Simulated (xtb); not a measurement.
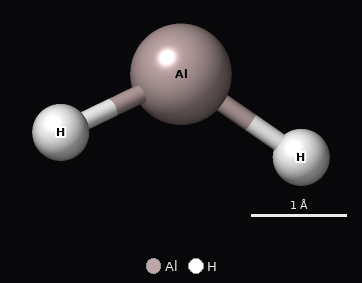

*The starting structure (ball-and-stick view, seen at a tilt). Sticks mark near contacts.*

Bond lengths as drawn: Al–H 1.55 Å.

# Geometry relaxation, with input and output: AlH₂ (charge −1) (part 1 of 3)

AlH₂, charge −1, computed with GFN1-xTB, ALPB solvent water (xtb 6.7.1).

**The input (struc.xyz)**
```
3
AlH2
Al    -0.00001000    -0.00002000     0.00002000
H      1.55265000    -0.03052000     0.01461000
H     -0.80283000    -1.32930000     0.00448000
```

Machine: 1 thread of Intel Xeon @ 2.50GHz (Skylake/Cascade Lake), 192 GiB of memory available, shared host.

Command:
```bash
xtb struc.xyz --gfn 1 --alpb water --chrg -1 -u 0 --ohess | tee xtb.out
```

**Output**
```
* xtb version 6.7.1
   ID    Z sym.   atoms
    1   13 Al     1
    2    1 H      2, 3

           -------------------------------------------------
          |                Calculation Setup                |
           -------------------------------------------------

          program call               : xtb struc.xyz --gfn 1 --alpb water --chrg -1 -u 0 --ohess
          coordinate file            : struc.xyz
          omp threads                :                     1

           -------------------------------------------------
          |                 G F N 1 - x T B                 |
           -------------------------------------------------

      * Hamiltonian:
        H0-scaling (s, p, d)           1.850000    2.250000    2.000000
        zeta-weighting                 0.000000
      * Dispersion:
        s8                             2.400000
        a1                             0.630000
        a2                             5.000000
        s9                             0.000000
      * Repulsion:
        kExp                           1.500000
        rExp                           1.000000
      * Coulomb:
        alpha                          2.000000
        third order                    atomic
        anisotropic                    false
      * Halogen bond correction:
        rad-scale                      1.300000
        damping                        0.440000

      * Solvation model:               ALPB
        Solvent                        water
        Parameter file                 internal GFN1-xTB/ALPB
        Dielectric constant                8.0200E+01
        Reference state                gsolv [1 M gas/solution]
        Free energy shift                  4.2456E-03 Eh       2.6642E+00 kcal/mol
        Temperature                        2.9815E+02 K
        Density                            1.0000E+00 kg/L
        Solvent mass                       1.8000E+01 g/mol
        Interaction kernel             P16
        Born radius scaling (c1)           1.9452E+00
        Born radii integrator          GBOBC
        Born offset                        0.0000E+00 a0       0.0000E+00 AA
        H-bond correction              true
        Ion screening                  false
        Surface tension                    1.0000E-05 Eh       1.5569E+01 dyn/cm
        Grid points                               230 per atom

          ...................................................
          :                      SETUP                      :
          :.................................................:
          :  # basis functions                  14          :
          :  # atomic orbitals                  13          :
          :  # shells                            7          :
          :  # electrons                         6          :
          :  # halogen bonds                     0          :
          :  max. iterations                   250          :
          :  Hamiltonian                  GFN1-xTB          :
          :  restarted?                      false          :
          :  GBSA solvation                   true          :
          :  PC potential                    false          :
          :  electronic temp.          300.0000000     K    :
          :  accuracy                    1.0000000          :
          :  -> integral cutoff          0.2500000E+02      :
          :  -> integral neglect         0.1000000E-07      :
          :  -> SCF convergence          0.1000000E-05 Eh   :
          :  -> wf. convergence          0.2000000E-04 e    :
          :  Broyden damping             0.4000000          :
          :  net charge                         -1          :
          :  unpaired electrons                  0          :
          ...................................................

 iter      E             dE          RMSdq      gap      omega  full diag
   1     -2.5697880 -0.256979E+01  0.332E+00    4.96       0.0  T
   2     -2.5698255 -0.374984E-04  0.199E+00    4.99       1.0  T
   3     -2.5698396 -0.141035E-04  0.596E-02    5.01       1.0  T
   4     -2.5698396 -0.367900E-07  0.228E-02    5.01       2.5  T
   5     -2.5698396 -0.533448E-08  0.134E-04    5.01     432.1  T
   6     -2.5698396  0.710543E-14  0.555E-05    5.01    1040.9  T

   *** convergence criteria satisfied after 6 iterations ***

         #    Occupation            Energy/Eh            Energy/eV
      -------------------------------------------------------------
         1        2.0000           -0.4371230             -11.8947
         2        2.0000           -0.3587954              -9.7633
         3        2.0000           -0.2384600              -6.4888 (HOMO)
         4                         -0.0542849              -1.4772 (LUMO)
         5                         -0.0136762              -0.3721
         6                         -0.0057624              -0.1568
         7                          0.0031030               0.0844
         8                          0.0031030               0.0844
       ...                                ...                  ...
        13                          1.1266433              30.6575
      -------------------------------------------------------------
                  HL-Gap            0.1841752 Eh            5.0117 eV
             Fermi-level           -0.1463725 Eh           -3.9830 eV

 SCC (total)                   0 d,  0 h,  0 min,  0.002 sec
 SCC setup                      ...        0 min,  0.000 sec (  8.138%)
 Dispersion                     ...        0 min,  0.000 sec (  1.116%)
 classical contributions        ...        0 min,  0.000 sec (  0.322%)
 integral evaluation            ...        0 min,  0.000 sec ( 25.212%)
 iterations                     ...        0 min,  0.001 sec ( 37.796%)
 molecular gradient             ...        0 min,  0.000 sec ( 23.714%)
 printout                       ...        0 min,  0.000 sec (  3.160%)

         :::::::::::::::::::::::::::::::::::::::::::::::::::::
         ::                     SUMMARY                     ::
         :::::::::::::::::::::::::::::::::::::::::::::::::::::
         :: total energy              -2.560920248903 Eh    ::
         :: total w/o Gsasa/hb        -2.544830327666 Eh    ::
         :: gradient norm              0.170936661252 Eh/a0 ::
         :: HOMO-LUMO gap              5.011661212009 eV    ::
         ::.................................................::
         :: SCC energy                -2.569839628939 Eh    ::
         :: -> electrostatic           0.133629844442 Eh    ::
         :: -> Gsolv                  -0.093694565965 Eh    ::
         ::    -> Gelec               -0.077604644727 Eh    ::
         ::    -> Gsasa               -0.018142305204 Eh    ::
         ::    -> Ghb                 -0.002193222704 Eh    ::
         ::    -> Gshift               0.004245606671 Eh    ::
         :: repulsion energy           0.009212178414 Eh    ::
         :: dispersion energy         -0.000292798379 Eh    ::
         :: halogen bond corr.         0.000000000000 Eh    ::
         :: add. restraining           0.000000000000 Eh    ::
         :: total charge              -1.000000000000 e     ::
         :::::::::::::::::::::::::::::::::::::::::::::::::::::

      -----------------------------------------------------------
     |                   =====================                   |
     |                        A N C O P T                        |
     |                   =====================                   |
     |               Approximate Normal Coordinate               |
     |                Rational Function Optimizer                |
      -----------------------------------------------------------
      -----------------------------------------------------------
     |                   =====================                   |
     |                        A N C O P T                        |
     |                   =====================                   |
     |               Approximate Normal Coordinate               |
     |                Rational Function Optimizer                |
      -----------------------------------------------------------

          ...................................................
          :                      SETUP                      :
          :.................................................:
          :   optimization level            normal          :
          :   max. optcycles                   200          :
          :   ANC micro-cycles                  20          :
          :   degrees of freedom                 3          :
          :.................................................:
          :   RF solver                   davidson          :
          :   write xtbopt.log                true          :
          :   linear?                        false          :
          :   energy convergence         0.5000000E-05 Eh   :
          :   grad. convergence          0.1000000E-02 Eh/α :
          :   maxmium RF displ.          1.0000000          :
          :   Hlow (freq-cutoff)         0.1000000E-01      :
          :   Hmax (freq-cutoff)         5.0000000          :
          :   S6 in model hess.         20.0000000          :
          ...................................................

generating ANC from exact Hessian ...
Using Lindh-Hessian (1995)
 Shifting diagonal of input Hessian by    0.0000000000000000
 Lowest  eigenvalues of input Hessian
    0.000000    0.000000    0.000000    0.000000    0.000000    0.000000
    0.010740    0.253860    0.418087
 Highest eigenvalues
    0.000000    0.000000    0.000000    0.010740    0.253860    0.418087

........................................................................
.............................. CYCLE    1 ..............................
........................................................................

 iter      E             dE          RMSdq      gap      omega  full diag
   1     -2.5698396 -0.256984E+01  0.831E-07    5.01       0.0  T
   2     -2.5698396  0.177636E-14  0.402E-07    5.01  100000.0  T
   3     -2.5698396 -0.266454E-14  0.587E-08    5.01  100000.0  T
     SCC iter.                  ...        0 min,  0.000 sec
     gradient                   ...        0 min,  0.000 sec
 * total energy  :    -2.5609202 Eh     change       -0.4041212E-13 Eh
   gradient norm :     0.1709367 Eh/α   predicted     0.0000000E+00 (-100.00%)
   displ. norm   :     0.6716738 α      lambda       -0.1009599E+00
   maximum displ.:     0.4931065 α      in ANC's #1, #2, #3, ...

........................................................................
.............................. CYCLE    2 ..............................
........................................................................

 iter      E             dE          RMSdq      gap      omega  full diag
   1     -2.6271540 -0.262715E+01  0.160E+00    6.44       0.0  T
   2     -2.6271666 -0.126819E-04  0.940E-01    6.43       1.0  T
   3     -2.6271805 -0.138716E-04  0.423E-02    6.39       1.4  T
   4     -2.6271805  0.258586E-08  0.426E-02    6.39       1.4  T
   5     -2.6271807 -0.167040E-06  0.149E-03    6.39      38.7  T
   6     -2.6271807 -0.157593E-09  0.247E-05    6.39    2337.6  T
   7     -2.6271807 -0.319744E-13  0.137E-05    6.39    4209.6  T
     SCC iter.                  ...        0 min,  0.000 sec
     gradient                   ...        0 min,  0.000 sec
 * total energy  :    -2.6261645 Eh     change       -0.6524430E-01 Eh
   gradient norm :     0.0482189 Eh/α   predicted    -0.7325378E-01 (  12.28%)
   displ. norm   :     0.5114368 α      lambda       -0.1570809E-01
   maximum displ.:     0.5037494 α      in ANC's #1, #2, #3, ...

........................................................................
.............................. CYCLE    3 ..............................
........................................................................

 iter      E             dE          RMSdq      gap      omega  full diag
   1     -2.6337773 -0.263378E+01  0.827E-01    6.93       0.0  T
   2     -2.6337897 -0.124176E-04  0.474E-01    6.91       1.0  T
   3     -2.6337946 -0.483299E-05  0.252E-02    6.88       2.3  T
   4     -2.6337947 -0.113261E-06  0.481E-03    6.89      12.0  T
   5     -2.6337947 -0.286959E-08  0.134E-05    6.89    4310.4  T
   6     -2.6337947 -0.390799E-13  0.243E-06    6.89   23720.5  T
     SCC iter.                  ...        0 min,  0.000 sec
     gradient                   ...        0 min,  0.000 sec
 * total energy  :    -2.6337133 Eh     change       -0.7548752E-02 Eh
   gradient norm :     0.0089898 Eh/α   predicted    -0.9908414E-02 (  31.26%)
   displ. norm   :     0.1949654 α      lambda       -0.1457549E-02
   maximum displ.:     0.1645525 α      in ANC's #1, #2, #3, ...

........................................................................
.............................. CYCLE    4 ..............................
........................................................................

 iter      E             dE          RMSdq      gap      omega  full diag
   1     -2.6344838 -0.263448E+01  0.154E-01    6.84       0.0  T
   2     -2.6344859 -0.205249E-05  0.808E-02    6.83       1.0  T
   3     -2.6344866 -0.725358E-06  0.335E-03    6.82      17.3  T
   4     -2.6344866 -0.139432E-08  0.613E-04    6.82      94.2  T
   5     -2.6344866 -0.316365E-10  0.165E-06    6.82   35038.7  T
   6     -2.6344866  0.888178E-15  0.127E-06    6.82   45550.5  T
     SCC iter.                  ...        0 min,  0.000 sec
     gradient                   ...        0 min,  0.000 sec
 * total energy  :    -2.6345398 Eh     change       -0.8264769E-03 Eh
   gradient norm :     0.0044694 Eh/α   predicted    -0.7564768E-03 (  -8.47%)
   displ. norm   :     0.0503206 α      lambda       -0.1836397E-03
   maximum displ.:     0.0470269 α      in ANC's #2, #1, #3, ...

........................................................................
.............................. CYCLE    5 ..............................
........................................................................

 iter      E             dE          RMSdq      gap      omega  full diag
   1     -2.6345061 -0.263451E+01  0.135E-01    6.84       0.0  T
   2     -2.6345070 -0.934965E-06  0.736E-02    6.83       1.0  T
   3     -2.6345073 -0.310967E-06  0.492E-03    6.83      11.7  T
   4     -2.6345073 -0.353794E-08  0.231E-04    6.83     249.9  T
   5     -2.6345073 -0.477973E-11  0.904E-07    6.83   63874.2  T
   6     -2.6345073 -0.177636E-14  0.230E-07    6.83  100000.0  T
     SCC iter.                  ...        0 min,  0.000 sec
     gradient                   ...        0 min,  0.000 sec
 * total energy  :    -2.6346520 Eh     change       -0.1121871E-03 Eh
   gradient norm :     0.0011139 Eh/α   predicted    -0.9205371E-04 ( -17.95%)
   displ. norm   :     0.0205650 α      lambda       -0.1335774E-04
   maximum displ.:     0.0202868 α      in ANC's #2, #1, #3, ...

........................................................................
.............................. CYCLE    6 ..............................
........................................................................

 iter      E             dE          RMSdq      gap      omega  full diag
   1     -2.6344748 -0.263447E+01  0.623E-02    6.84       0.0  T
   2     -2.6344750 -0.199763E-06  0.341E-02    6.84       1.7  T
   3     -2.6344751 -0.642866E-07  0.237E-03    6.83      24.4  T
   4     -2.6344751 -0.829771E-09  0.452E-05    6.83    1276.6  T
   5     -2.6344751 -0.249134E-12  0.719E-07    6.83   80336.0  T
     SCC iter.                  ...        0 min,  0.000 sec
     gradient                   ...        0 min,  0.000 sec
 * total energy  :    -2.6346579 Eh     change       -0.5915098E-05 Eh
   gradient norm :     0.0004280 Eh/α   predicted    -0.6681472E-05 (  12.96%)
   displ. norm   :     0.0064577 α      lambda       -0.1549080E-05
   maximum displ.:     0.0061401 α      in ANC's #2, #1, #3, ...

........................................................................
.............................. CYCLE    7 ..............................
........................................................................
```

Timing: the xtb run behind this (3 atoms in its input) took 0.07 s on one thread of Intel Xeon Platinum 8259CL (Skylake/Cascade Lake). The machine was shared with other jobs.
